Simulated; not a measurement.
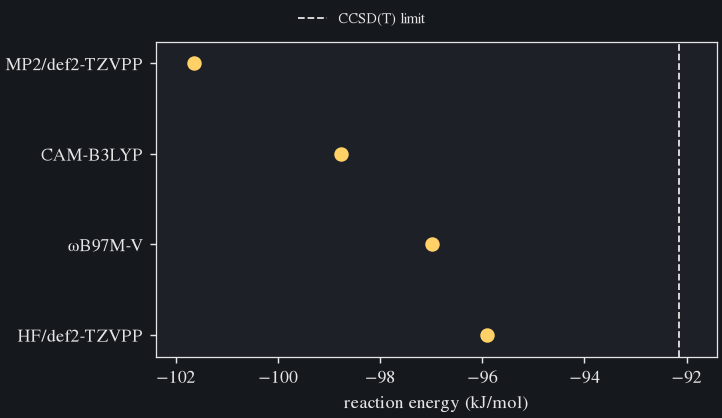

Electronic reaction energy of CH₇AlSeSi ([CH3][AlH][SiH2][SeH]) + CH₇NSi (NC[SiH3]) → C₂H₁₀AlNSi ([CH3][AlH][NH]C[SiH3]) + SiH₄Se ([SiH3][SeH]) (SMILES in brackets) at several levels (functionals in def2-TZVPP unless a basis is named), isolated molecules at PBE0-D4 triple-zeta geometries, minima by their frequencies, no zero-point or thermal terms. The line is frozen-core CCSD(T) at the basis limit (MP2 extrapolated from triple and quadruple zeta, plus CCSD(T) less MP2 in a smaller set). No dispersion term is added to CAM-B3LYP. The distance of MP2/def2-TZVPP to the limit includes basis error.

Which level comes closest to the line (CCSD(T) limit), and which misses most?

Closest HF/def2-TZVPP (−95.9 kJ/mol), against −92.2 kJ/mol; farthest MP2/def2-TZVPP (−101.6 kJ/mol).

What range do the values span, the line included?

From −101.6 kJ/mol (MP2/def2-TZVPP) to −92.2 kJ/mol (CCSD(T) limit).

Known limits of this run: no scalar relativity up to krypton; outer-core shells are correlated without core-valence functions, which makes the correlated values less sure; one conformer of each flexible molecule.
